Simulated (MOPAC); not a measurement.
**C2H4SSi (SMILES [SiH3]C#CS) at MNDO**

Aim: the vertical ionisation energy of C2H4SSi at MNDO, from 2 runs. 

The results are computed with MOPAC 23.2.5.

4 further runs of the same task are left out: 4 set aside as unsound or not needed.

### 1 The system as given

C2H4SSi has 8 atoms, charge 0, and is taken as a singlet. As SMILES, `[SiH3]C#CS`. The shape was relaxed beforehand at MNDO.

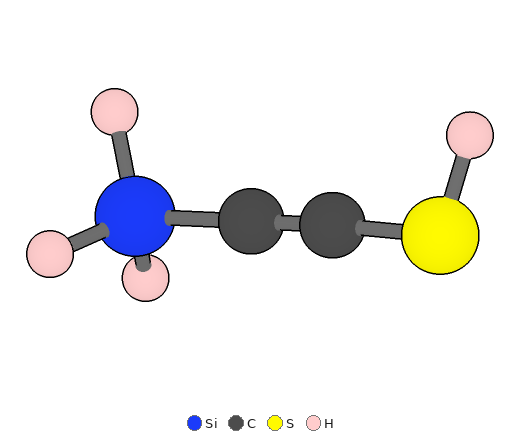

The structure, seen from a chosen angle (silicon blue, carbon dark grey, sulfur yellow, hydrogen pink).

### 2 Vibrational wavenumbers at MNDO

The input, job.mop:

```
MNDO THERMO FORCE SINGLET AUX(PRECISION=6) T=10M THREADS=1
MNDO frequencies
[SiH3]C#CS
Si    -0.295065 +1     1.411946 +1    -0.589314 +1
C     -0.109100 +1    -0.171617 +1     0.070617 +1
C      0.016638 +1    -1.280110 +1     0.532016 +1
S      0.119699 +1    -2.762722 +1     1.153736 +1
H     -1.077391 +1     1.365862 +1    -1.723643 +1
H     -0.893777 +1     2.244665 +1     0.332141 +1
H      0.941731 +1     1.925437 +1    -0.919285 +1
H      1.414544 +1    -2.943866 +1     1.138579 +1
```

Command:

```
mopac job.mop
```

job.out (excerpt; [...] marks lines left out):

```text
MOPAC v23.2.5
MNDO CALCULATION RESULTS
[...]
           Empirical Formula: C2 H4 Si S  =     8 atoms
      MOLECULAR POINT GROUP   :   Cs
[...]
 DIPOLE           X         Y         Z       TOTAL
 POINT-CHG.     0.511     0.301    -0.055     0.596
 HYBRID        -0.400    -1.302     0.238     1.383
 SUM            0.111    -1.000     0.183     1.023
          GRADIENT NORM =   0.05237
[...]
          ZERO POINT ENERGY      29.750 KCAL/MOL
[...]
 FREQUENCY            56.57         Si1 -- H 7         +33.0% (377.7%)      0.0%
[...]
 FREQUENCY           173.11         Si1 -- C 2         +29.4% (201.1%)      0.0%
[...]
 FREQUENCY          2343.22         Si1 -- H 7         +70.0% ( 84.8%)     99.7%
[...]
 FREQUENCY          2345.73         Si1 -- H 6         +49.9% ( 71.6%)     98.8%
[...]
 FREQUENCY          2383.71         Si1 -- H 5         +32.9% ( 56.9%)     98.4%
[...]
 FREQUENCY          2963.95         S 4 -- H 8         +99.8% ( 99.9%)    100.0%
[...]
   TEMP. (K)   PARTITION FUNCTION   H.O.F.    ENTHALPY  HEAT CAPACITY ENTROPY
                                   KCAL/MOL   CAL/MOLE    CAL/K/MOL  CAL/K/MOL
 298.00  VIB.     0.1842D+02                  1919.8296    12.8213    12.2322
         ROT.     0.6930D+05                   888.2803     2.9808    25.1307
         INT.     0.1277D+07                  2808.1099    15.8022    37.3629
         TRA.     0.8008D+27                  1480.4672     4.9680    39.3415
         TOT.                       29.233    4288.5771    20.7702    76.7044
 200.00  VIB.     0.6337D+01                   867.0071     8.6005     8.0042
         ROT.     0.3810D+05                   596.1613     2.9808    23.9420
[...]
           FORCE CONSTANT IN CARTESIAN COORDINATES (Millidynes/A)
    ATOM   CHEMICAL       X               Y               Z
   NUMBER   SYMBOL  FORCE CONSTANT  FORCE CONSTANT  FORCE CONSTANT
      1      Si        6.364340        5.305821        5.308457
      2       C       21.333291        1.347141        1.321836
      3       C       23.108220        1.600100        1.184570
      4       S        7.593033        5.311966        0.350017
      5       H        0.726550        1.402153        1.788461
      6       H        0.725228        0.624745        2.567191
      7       H        0.698683        2.779789        0.410101
      8       H        0.809622        4.626963        0.157533
[...]
 * JOB ENDED NORMALLY *
[...]
```

Run time: 0.06 s. Hardware: 1 thread of Intel Xeon 6975P-C (Granite Rapids), shared host.

### 3 The doublet cation: the energy at MNDO

The input, run.mop:

```
MNDO DOUBLET CHARGE=1 DISP 1SCF AUX(PRECISION=9) THREADS=1


Si    -0.295065 +1     1.411946 +1    -0.589314 +1
C     -0.109100 +1    -0.171617 +1     0.070617 +1
C      0.016638 +1    -1.280110 +1     0.532016 +1
S      0.119699 +1    -2.762722 +1     1.153736 +1
H     -1.077391 +1     1.365862 +1    -1.723643 +1
H     -0.893777 +1     2.244665 +1     0.332141 +1
H      0.941731 +1     1.925437 +1    -0.919285 +1
H      1.414544 +1    -2.943866 +1     1.138579 +1
```

Command:

```
mopac run.mop
```

run.out (excerpt; [...] marks lines left out):

```text
MOPAC v23.2.5
MNDO CALCULATION RESULTS
[...]
           Empirical Formula: C2 H4 Si S  =     8 atoms
      MOLECULAR POINT GROUP   :   Cs
[...]
     SCF FIELD WAS ACHIEVED
[...]
                              SUM =        238.49520 KCAL/MOL = FINAL HEAT OF FORMATION
          TOTAL ENERGY            =       -618.57402 EV
          ELECTRONIC ENERGY       =      -1700.91553 EV
          CORE-CORE REPULSION     =       1082.34151 EV
          COSMO AREA              =        133.79 SQUARE ANGSTROMS
          COSMO VOLUME            =        120.45 CUBIC ANGSTROMS
          IONIZATION POTENTIAL    =         15.650061 EV
          ALPHA SOMO LUMO (EV)    =        -15.650 -5.536
          BETA  SOMO LUMO (EV)    =        -15.701 -8.656
          NO. OF ALPHA ELECTRONS  =         11
          NO. OF BETA  ELECTRONS  =         10
          MOLECULAR WEIGHT        =         88.1991         POINT GROUP:  Cs
[...]
              NET ATOMIC CHARGES AND DIPOLE CONTRIBUTIONS
  ATOM NO.   TYPE          CHARGE      No. of ELECS.   s-Pop       p-Pop
    1         Si           1.531697        2.4683     0.99598     1.47233
    2          C          -0.056978        4.0570     1.37673     2.68024
    3          C          -0.467981        4.4680     1.25929     3.20869
    4          S           0.952645        5.0474     1.82588     3.22147
    5          H          -0.319347        1.3193     1.31935
    6          H          -0.319156        1.3192     1.31916
    7          H          -0.326652        1.3267     1.32665
    8          H           0.005771        0.9942     0.99423
 DIPOLE           X         Y         Z       TOTAL
 POINT-CHG.     0.235    -4.497     1.894     4.885
 HYBRID         1.207     0.155    -0.151     1.226
 SUM            1.442    -4.342     1.744     4.896
[...]
                    (S**2)  =    0.805170
[...]
 * JOB ENDED NORMALLY *
[...]
```

Run time: 0.04 s. Hardware: 1 thread of Intel Xeon 6975P-C (Granite Rapids), shared host.

### 4 Outcome

At MNDO:

| quantity | value |
| --- | --- |
| run 2, MNDO: heat of formation | 29.2 kcal/mol |
| run 2, MNDO: lowest harmonic wavenumber | 57 cm⁻¹ |
| run 2, MNDO: highest harmonic wavenumber | 2964 cm⁻¹ |
| run 2, MNDO: zero-point energy | 124.5 kJ/mol |
| doublet cation: total energy | -22.73218 Eh |
| doublet cation: HOMO energy (over α and β) | -15.65 eV |
| doublet cation: LUMO energy (over α and β) | -8.66 eV |
| doublet cation: heat of formation | 238.5 kcal/mol |
| doublet cation: ⟨S²⟩ | 0.805 |
| vertical ionisation energy (to the doublet cation) | 9.074 eV |

What this shows: The vertical ionisation energy comes to 9.07 eV (209 kcal/mol). All 18 modes (run 2, MNDO) are real, so the shape is a minimum at this level.
